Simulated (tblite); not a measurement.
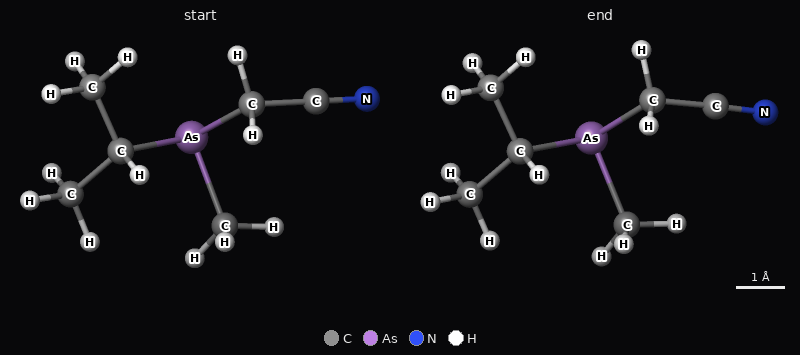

The structure of C$_{6}$H$_{12}$AsN before (left) and after (right) a relaxation, at one scale.

A ball-and-stick model, seen at a tilt.

Computed with GFN2-xTB geometry optimisation, gas phase (tblite 0.8.0). 

> Describe what moved and what it gained.

Over 79 geometry steps the energy falls by 4.24 kcal/mol. The atom that moves furthest after the best rigid fit is the N atom (0.29 Å). By element the largest moves are N 0.29 Å, H 0.22 Å, C 0.12 Å, As 0.02 Å. Some distances before and after: C–C 1.469 → 1.426 Å, As–C 1.978 → 2.013 Å, C–H 1.125 → 1.098 Å, As–C 1.990 → 1.971 Å. Bond angles that change, for instance: C–As–C 94.5° → 97.1°, C–As–C 93.0° → 95.4°. The run took 0.94 s on 1 thread of Arm Neoverse N1 (shared host).
